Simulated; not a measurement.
## Run report: HfH5O4F, nudged elastic band (part 2 of 2)

Continued. System: HfH5O4F. Method: RKS PBE0-D4/def2-SVP. It belongs to a series of runs on one base structure; here: band between the two ends.

Geometry of the input (Å):
```
Hf -0.0725  -0.0381  0.1329
O  -0.0666  0.1483  2.1869
H  -0.4498  -0.2894  2.9477
O  1.5960  -0.4914  -0.7194
H  2.4661  -0.4711  -1.1103
O  -1.1185  1.2492  -0.8438
H  -1.5141  1.9752  -1.3191
O  -1.1045  -1.6647  0.0359
H  -1.5311  -2.4568  -0.2811
F  1.0716  1.7885  1.1293
H  0.6914  1.2907  1.9260
```

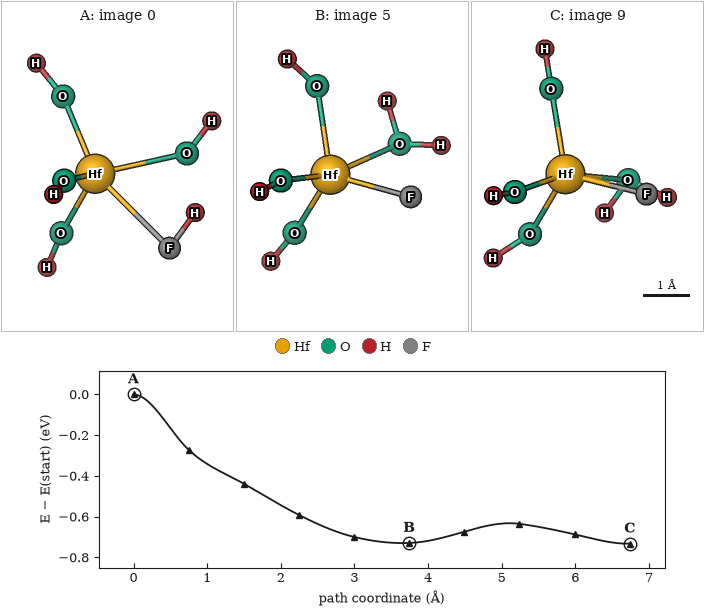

Fig. 1: Images of the last band (counted from 0; ball-and-stick, seen at a tilt) above the energy along the path; the line is a cubic interpolation that uses the forces. No image lies above both ends; the end is 0.732 eV below the start. A local maximum stands at image 7, −0.635 eV from the start. The path is 6.74 Å long. The band converged in 35 iterations.

```
Total energy: -12280.67627725 eV, -451.3065290476 hartree
Atom 0 at    -0.072513    -0.038130     0.132949 Å, force    -0.007482    -0.014539    -0.001702 eV/Å
Atom 1 at    -0.066585     0.148328     2.186890 Å, force    -0.012575    -0.001381     0.013072 eV/Å
Atom 2 at    -0.449778    -0.289425     2.947658 Å, force     0.008203    -0.000284    -0.006545 eV/Å
Atom 3 at     1.595966    -0.491411    -0.719372 Å, force     0.022765     0.000982     0.000185 eV/Å
Atom 4 at     2.466068    -0.471142    -1.110284 Å, force    -0.021481     0.003096     0.003382 eV/Å
Atom 5 at    -1.118544     1.249214    -0.843845 Å, force    -0.013912     0.021439    -0.002309 eV/Å
Atom 6 at    -1.514140     1.975173    -1.319102 Å, force     0.015604    -0.016955     0.004956 eV/Å
Atom 7 at    -1.104535    -1.664738     0.035899 Å, force     0.005052     0.003982    -0.011854 eV/Å
Atom 8 at    -1.531120    -2.456819    -0.281143 Å, force     0.001014     0.003609     0.009395 eV/Å
Atom 9 at     1.071647     1.788482     1.129306 Å, force     0.008727     0.008459    -0.015812 eV/Å
Atom 10 at     0.691434     1.290667     1.926044 Å, force    -0.005914    -0.008410     0.007231 eV/Å
Dipole moment:    -0.146266    -0.184806     0.051313 e Å
this run last wrote the band of iteration 35 to [file]
```

The last band as extended XYZ (Å, eV, eV/Å):
```
11
Properties=species:S:1:pos:R:3:forces:R:3 image=0 energy=-12280.67621
Hf   -0.0725   -0.0381    0.1329   -0.0075  -0.0145  -0.0017
O    -0.0666    0.1483    2.1869   -0.0126  -0.0014   0.0131
H    -0.4498   -0.2894    2.9477    0.0082  -0.0003  -0.0065
O     1.5960   -0.4914   -0.7194    0.0228   0.0010   0.0002
H     2.4661   -0.4711   -1.1103   -0.0215   0.0031   0.0034
O    -1.1185    1.2492   -0.8438   -0.0139   0.0214  -0.0023
H    -1.5141    1.9752   -1.3191    0.0156  -0.0170   0.0050
O    -1.1045   -1.6647    0.0359    0.0051   0.0040  -0.0119
H    -1.5311   -2.4568   -0.2811    0.0010   0.0036   0.0094
F     1.0716    1.7885    1.1293    0.0087   0.0085  -0.0158
H     0.6914    1.2907    1.9260   -0.0059  -0.0084   0.0072
11
Properties=species:S:1:pos:R:3:forces:R:3 image=1 energy=-12280.94800
Hf    0.0259    0.0896    0.0303    0.0658   0.0819  -0.0633
O    -0.0037    0.1040    2.2632    0.0397  -0.0317   0.0465
H    -0.4821   -0.1761    3.0457   -0.0209   0.0629   0.0604
O     1.6079   -0.5420   -0.8786    0.0076  -0.0301  -0.1000
H     2.4957   -0.4102   -1.2037    0.0179   0.0404  -0.0600
O    -1.1637    1.2226   -0.9785   -0.0297  -0.0118  -0.0812
H    -1.4661    2.0089   -1.4251    0.0320   0.0289  -0.0593
O    -1.0305   -1.5531    0.1406    0.0420   0.0687   0.0599
H    -1.4717   -2.3593   -0.1190    0.0344   0.0643   0.0935
F     0.9933    1.6743    0.9186   -0.0495  -0.0744  -0.1286
H     0.4630    0.9815    2.2916   -0.1393  -0.1991   0.2320
11
Properties=species:S:1:pos:R:3:forces:R:3 image=2 energy=-12281.11428
Hf    0.0631    0.1593    0.0184    0.0038   0.0210  -0.0107
O    -0.2744    0.3052    2.2811   -0.0816   0.0530   0.0049
H    -0.5129   -0.3451    2.9485   -0.0069  -0.0633  -0.0313
O     1.5173   -0.5729   -1.0434   -0.0268  -0.0016  -0.0491
H     2.4096   -0.3756   -1.3284   -0.0286   0.0106  -0.0431
O    -1.1517    1.2189   -1.0411    0.0104   0.0070  -0.0133
H    -1.4526    1.9172   -1.6173    0.0036  -0.0206  -0.0503
O    -0.9220   -1.5094    0.4372    0.0318   0.0128   0.0839
H    -1.2978   -2.2509   -0.0393    0.0483   0.0377   0.0143
F     1.1924    1.5619    0.8796    0.0641  -0.0381  -0.0013
H     0.3970    0.9317    2.5896   -0.0179  -0.0186   0.0959
11
Properties=species:S:1:pos:R:3:forces:R:3 image=3 energy=-12281.26751
Hf    0.1129    0.2213    0.0454    0.0132   0.0210   0.0103
O    -0.4846    0.4930    2.2848   -0.0520   0.0455   0.0026
H    -0.6740   -0.3588    2.7007   -0.0407  -0.0113  -0.0645
O     1.3979   -0.5270   -1.2013   -0.0304   0.0157  -0.0473
H     2.3104   -0.4977   -1.4873   -0.0234  -0.0231  -0.0390
O    -1.1244    1.3149   -0.9549    0.0064   0.0246   0.0224
H    -1.4641    1.8265   -1.6855   -0.0076  -0.0197  -0.0107
O    -0.7835   -1.4656    0.6197    0.0385   0.0077   0.0448
H    -1.0501   -2.2187    0.0866    0.0661   0.0067   0.0274
F     1.4381    1.3562    0.9729    0.0595  -0.0520   0.0244
H     0.2892    0.8960    2.7038   -0.0295  -0.0151   0.0296
11
Properties=species:S:1:pos:R:3:forces:R:3 image=4 energy=-12281.37533
Hf    0.2018    0.2557    0.0649    0.0097  -0.0052   0.0062
O    -0.6447    0.6119    2.2327   -0.0221   0.0201  -0.0107
H    -0.8702   -0.3052    2.4605   -0.0207   0.0074  -0.0254
O     1.3389   -0.4790   -1.3163   -0.0048   0.0235  -0.0106
H     2.1756   -0.6471   -1.7452   -0.0198  -0.0277  -0.0316
O    -1.0482    1.4147   -0.8486    0.0130   0.0050   0.0042
H    -1.4781    1.8153   -1.6011   -0.0068   0.0041   0.0148
O    -0.6300   -1.4391    0.7252    0.0207   0.0047   0.0183
H    -0.7741   -2.2582    0.2457    0.0352  -0.0037   0.0143
F     1.5996    1.1836    1.0796    0.0191  -0.0185   0.0130
H     0.0973    0.8876    2.7876   -0.0235  -0.0098   0.0075
11
Properties=species:S:1:pos:R:3:forces:R:3 image=5 energy=-12281.40504
Hf    0.3009    0.2293    0.0754   -0.0104  -0.0119   0.0049
O    -0.7722    0.6630    2.1523    0.0000   0.0021  -0.0203
H    -1.0291   -0.2611    2.3157    0.0064  -0.0209   0.0092
O     1.3503   -0.5118   -1.3643    0.0064   0.0213  -0.0020
H     1.9359   -0.6993   -2.0933   -0.0016  -0.0206   0.0083
O    -0.9050    1.4690   -0.7784    0.0148   0.0059  -0.0246
H    -1.4597    1.9998   -1.3429   -0.0191   0.0028   0.0101
O    -0.5178   -1.4587    0.7735    0.0014   0.0098  -0.0138
H    -0.5185   -2.3232    0.3559   -0.0072   0.0058   0.0114
F     1.6987    1.0352    1.1711    0.0000   0.0075   0.0107
H    -0.1156    0.8982    2.8199    0.0093  -0.0017   0.0060
11
Properties=species:S:1:pos:R:3:forces:R:3 image=6 energy=-12281.34958
Hf    0.3079    0.1422    0.1053   -0.0078   0.0221  -0.0155
O    -0.6705    0.7271    2.1784   -0.0218   0.0493  -0.0213
H    -1.3000    0.1134    2.5736    0.0324  -0.0759   0.0124
O     1.3487   -0.3913   -1.4280    0.0036  -0.0137   0.0084
H     1.9645   -0.5502   -2.1383    0.0027  -0.0105   0.0054
O    -0.9411    1.4271   -0.6451    0.0094   0.0085  -0.0319
H    -1.3632    1.8431   -1.3932   -0.0127   0.0167  -0.0190
O    -0.5357   -1.5723    0.6094   -0.0130   0.0175   0.0275
H    -0.6170   -2.4045    0.1390    0.0015   0.0193   0.0156
F     1.7384    0.8165    1.2673   -0.0073   0.0096   0.0049
H     0.0360    0.8892    2.8166    0.0131  -0.0429   0.0136
11
Properties=species:S:1:pos:R:3:forces:R:3 image=7 energy=-12281.31125
Hf    0.3369    0.0345    0.1470    0.0004  -0.0021  -0.0013
O    -0.5572    0.4580    2.2824    0.0085  -0.0155   0.0048
H    -1.4928    0.5712    2.4811   -0.0055   0.0372  -0.0155
O     1.3321   -0.3520   -1.4594    0.0010   0.0092  -0.0013
H     1.9785   -0.5150   -2.1412   -0.0035   0.0080  -0.0033
O    -0.9243    1.4170   -0.4490    0.0041  -0.0059   0.0113
H    -1.2017    1.8043   -1.2800   -0.0001  -0.0068   0.0135
O    -0.5445   -1.6908    0.4689    0.0027  -0.0116  -0.0097
H    -0.6957   -2.4931   -0.0313    0.0016  -0.0123   0.0018
F     1.7885    0.6912    1.2901   -0.0002  -0.0109  -0.0016
H    -0.0520    1.1148    2.7763   -0.0090   0.0107   0.0012
11
Properties=species:S:1:pos:R:3:forces:R:3 image=8 energy=-12281.36262
Hf    0.3415   -0.0485    0.1719    0.0060   0.0021   0.0119
O    -0.6711    0.4733    2.2578   -0.0127   0.0003   0.0010
H    -1.4402    1.0460    2.1443    0.0107   0.0562  -0.0432
O     1.3550   -0.2208   -1.4600    0.0054   0.0139   0.0008
H     1.9768   -0.3945   -2.1618   -0.0055   0.0242  -0.0101
O    -0.9224    1.3980   -0.3058   -0.0099  -0.0051   0.0158
H    -1.1260    1.7906   -1.1574   -0.0019  -0.0082   0.0146
O    -0.5015   -1.7844    0.3502    0.0143  -0.0203   0.0036
H    -0.8064   -2.6453    0.0753   -0.0065  -0.0207   0.0095
F     1.7768    0.4509    1.4110   -0.0035  -0.0254   0.0045
H    -0.0145    0.9749    2.7597    0.0036  -0.0169  -0.0085
11
Properties=species:S:1:pos:R:3:forces:R:3 image=9 energy=-12281.40846
Hf    0.3735   -0.1186    0.1716   -0.0010  -0.0007   0.0009
O    -0.7967    0.4793    2.1591   -0.0022   0.0004  -0.0023
H    -1.2565    1.2339    1.7498    0.0009  -0.0018   0.0026
O     1.3720   -0.1100   -1.4789    0.0044  -0.0044  -0.0023
H     1.9404   -0.2255   -2.2357   -0.0041   0.0033   0.0017
O    -0.8916    1.3846   -0.2043    0.0011   0.0000  -0.0013
H    -1.0500    1.8319   -1.0386    0.0003  -0.0001  -0.0001
O    -0.4017   -1.8821    0.2842   -0.0151  -0.0169   0.0085
H    -0.9350   -2.6616    0.4159    0.0154   0.0200  -0.0067
F     1.7787    0.2653    1.4689   -0.0005   0.0002  -0.0006
H    -0.1651    0.8428    2.7931    0.0007   0.0001  -0.0005
```

Summary:

| quantity | value |
| --- | --- |
| outcome | converged |
| highest image above the start | 0.000 eV |
| highest image above the end | 0.732 eV |
| wall time | 12 min (CPU time 45 min) |
| peak memory | 0.33 GiB |

Notes:

Whether the highest image is a saddle point, and of what order, was not checked.

Hardware: 4 threads of Arm Neoverse V1. The host was shared with other jobs. The program was a development build.
